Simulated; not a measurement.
# Electron bands of tetragonal AgI monolayer

Tetragonal AgI monolayer, with a = 4.326 Å in the plane. The plot shows bands computed with PBE (a plane-wave cutoff of 420 eV and 10 × 10 × 1 k-points). Zero is the top of the valence band.

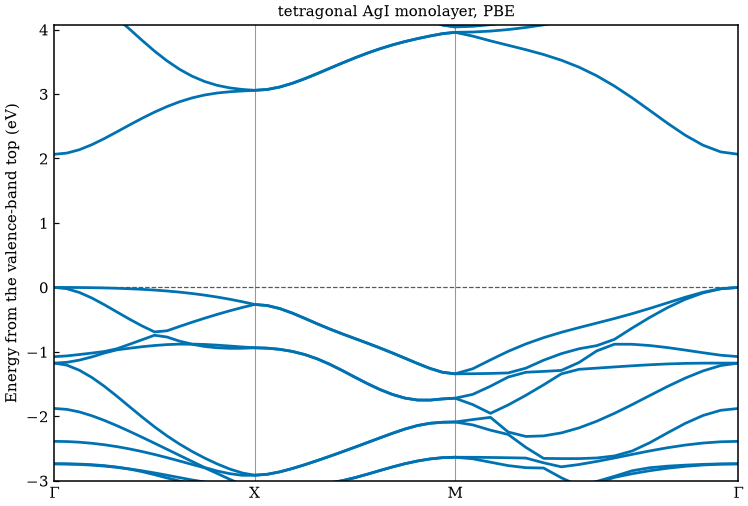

Both band edges lie at Γ on this path. The gap is 2.07 eV and direct on this path, to within 0.01 eV. PBE as a rule gives too small a gap, so the measured one is probably larger. Spin–orbit coupling is left out.

Run time: 40 s on 2 threads of Arm Neoverse V2, shared host (SCF, bands and DOS, PBE-D3(BJ), AgI, 4 atoms, k-mesh 10×10×1, cutoff 420 eV).
